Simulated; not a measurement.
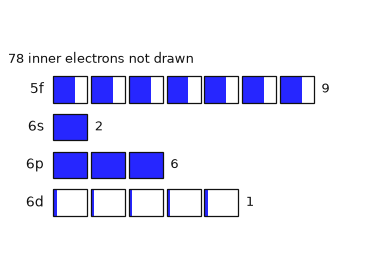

Figure 1. The outer shells as the input fills them: a box for each of the 2l + 1 orbitals, shaded by the share of the shell that is filled, with the electron count at the right.

# Run report: Cm, atomic calculation

- system: Cm, configuration [Rn] 5f9 6d1.
- method: Dirac Kohn-Sham, PBE, spin-unpolarised, spherical densities, finite nucleus (a radial solver)

### The input
```
Z 96
configuration [Rn] 5f9 6d1
relativity Dirac
functional pbe,pbe
spin unpolarised
j_filling average
nucleus finite rms 5.8153 fm
c 137.035999084
```

Energies in input and log are in hartree, lengths in bohr (the nuclear radius in fm).

### Output
```
1s1/2   1   2.0000       -4717.45181801
2s1/2   1   2.0000        -895.93334261
2p1/2   1   2.0000        -866.33313197
2p3/2   1   4.0000        -692.17898100
3s1/2   1   2.0000        -229.59008871
3p1/2   1   2.0000        -215.83660341
3p3/2   1   4.0000        -175.26764815
3d3/2   1   4.0000        -153.38553943
3d5/2   1   6.0000        -145.35863878
4s1/2   1   2.0000         -60.28225507
4p1/2   1   2.0000         -53.95123560
4p3/2   1   4.0000         -43.14531711
4d3/2   1   4.0000         -33.05605676
4d5/2   1   6.0000         -31.09759651
4f5/2   1   6.0000         -17.81774930
4f7/2   1   8.0000         -17.28897263
5s1/2   1   2.0000         -13.95361073
5p1/2   1   2.0000         -11.40400109
5p3/2   1   4.0000          -8.70562596
5d3/2   1   4.0000          -4.94907436
5d5/2   1   6.0000          -4.54422276
6s1/2   1   2.0000          -2.27946009
6p1/2   1   2.0000          -1.51783677
6p3/2   1   4.0000          -1.07262166
6d3/2   1   0.4000          -0.27142522
6d5/2   1   0.6000          -0.24377498
Etot 2.2124514074229125e+39
Ekin 1.2389268756824515e+21
Encl -8.072538992651641e+21
Eh 2.2124514074229984e+39
Exc -8.594456812178662e+25
err 5.28681852722611e+28
it 77
```

### Outcome

| quantity | value |
| --- | --- |
| outcome | not converged |
| total energy | 2212451407422912545714902410366359175168.0000 hartree |
| kinetic energy | 1238926875682451488768.0000 hartree |
| electron–nucleus energy | −8072538992651641290752.0000 hartree |
| Hartree energy | 2212451407422998379448095049037763313664.0000 hartree |
| exchange–correlation energy | −85944568121786620396437504.0000 hartree |
| SCF iterations | 77 |
| hardware | 1 CPU thread, shared host |
| wall time | 1.2 s |

### What went wrong

The run did not meet its convergence test in 77 iterations, so its last values are not results.
